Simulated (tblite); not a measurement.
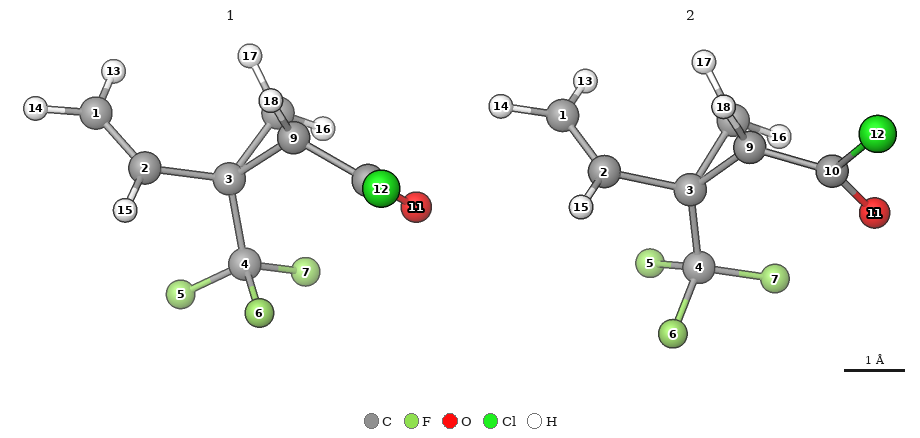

Two geometries of C7H6ClF3O, drawn at one scale. One is the start of a relaxation, the other its converged end. Style: ball-and-stick. Shown at a tilt.

The calculation used GFN2-xTB geometry optimisation, gas phase (tblite). 

Question: Which geometry has the lower energy?

Answer: Structure 1 is the relaxed one. The atom that moves furthest after the best rigid fit is the Cl atom (1.12 Å). Largest moves by element: Cl 1.12 Å, F 0.96 Å, H 0.27 Å, C 0.24 Å, O 0.14 Å. Some distances before and after: C–C 1.463 → 1.532 Å, C–H 1.134 → 1.082 Å, C–F 1.396 → 1.344 Å, C–F 1.379 → 1.333 Å. Among the angles between lasting bonds that change: C–C–C 128.0° → 117.7°, C–C–C 113.8° → 122.8°, C–C–C 127.4° → 119.8°. Groups turn about C–C by about 30°, C–C by about 30°. After 114 geometry steps the energy has fallen by 15.5 kcal/mol.

The GFN2-xTB geometry optimisation behind this (18 atoms in its input) needed 1.9 s of wall time on one thread of Intel Xeon Platinum 8259CL, with a peak memory of 0.18 GiB. The host was shared with other jobs, which can slow a run.
